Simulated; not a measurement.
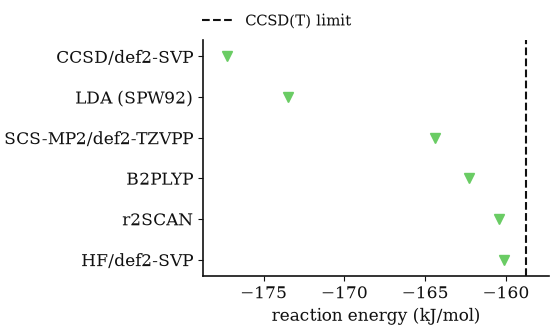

Electronic reaction energy of BGeH₅O ([BH2][GeH2][OH]) + CH₇NSi (CN[SiH3]) → CH₈BNSi (BN(C)[SiH3]) + GeH₄O ([OH][GeH3]) (SMILES in brackets) at several levels (functionals in def2-TZVPP unless a basis is named), isolated molecules at PBE0-D4 triple-zeta geometries, minima by their frequencies, no zero-point or thermal terms. The line is frozen-core CCSD(T) at the basis limit (MP2 extrapolated from triple and quadruple zeta, plus CCSD(T) less MP2 in a smaller set). B2PLYP holds a correlation term that converges slowly with the basis, so part of the distance to the limit is basis error. No dispersion term is added to B2PLYP. The distance of CCSD/def2-SVP, SCS-MP2/def2-TZVPP and HF/def2-SVP to the limit includes basis error.

> What do zero-point energy and temperature add?

Zero-point change 0.6 kJ/mol; at 298.15 K and 1 bar the CCSD(T) limit plus thermal terms gives an enthalpy of reaction of −160.5 and a free energy of −154.9 kJ/mol (harmonic PBE0-D4 modes, ideal gas).

> Give the values.

| level | kJ/mol | less CCSD(T) limit |
| --- | --- | --- |
| CCSD/def2-SVP | −177.3 | −18.5 |
| LDA (SPW92) | −173.5 | −14.7 |
| SCS-MP2/def2-TZVPP | −164.4 | −5.6 |
| B2PLYP | −162.3 | −3.5 |
| r2SCAN | −160.4 | −1.6 |
| HF/def2-SVP | −160.1 | −1.3 |
| CCSD(T) limit | −158.8 | 0.0 |

Caveats: no scalar relativity up to krypton; outer-core shells are correlated without core-valence functions, which makes the correlated values less sure.
